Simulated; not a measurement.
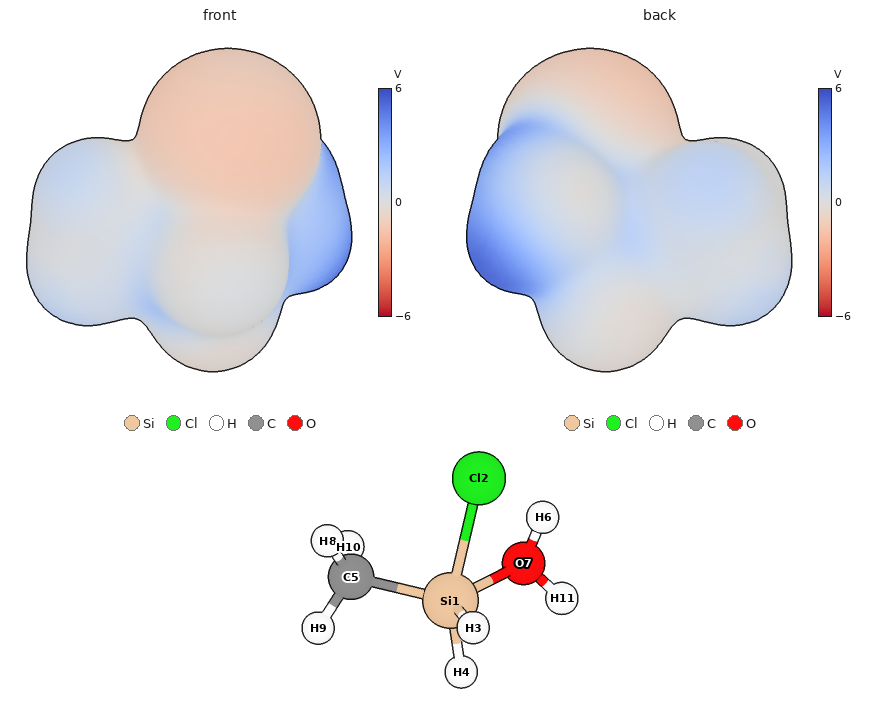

CH$_{7}$ClOSi. The molecular electrostatic potential painted on the density surface at 0.004 e/bohr³, seen from the front and from behind; red is negative and blue positive. The bare structure is drawn below in the same view.

A transition-state structure; geometry: PBE0-D4/def2-TZVP.

Computed with RKS PBE0-D4/def2-TZVPP.

```xyz
11

Si   -0.2880   -0.0531   -0.5047
Cl    2.0144    0.3775   -0.8135
H    -0.3504   -0.3652   -1.9519
H    -1.7451    0.2869   -0.2543
C     0.0212   -1.3963    0.7412
H     0.8708    1.9813   -0.2003
O    -0.0395    1.7520    0.1056
H     0.8678   -2.0197    0.4564
H    -0.8779   -2.0065    0.8584
H     0.2483   -0.9425    1.7100
H    -0.7217    2.3858   -0.1468
```

Q: Describe the electrostatic potential map.

A: The most negative region (about −1.3 V, or −30 kcal/mol for a unit charge) lies over Cl2, the most positive (about +4.9 V, or +113 kcal/mol for a unit charge) over H11.

Run time: the PBE0-D4/def2-TZVPP run behind this (11 atoms in its input) needed 3.2 s (wall time) on 4 threads of Arm Neoverse V1. Command: `dft run in.yaml --threads 4 --pin off --events-out ev --progress --plain --max-ram 9574MiB`. The host was shared with other jobs. The program was a development build.
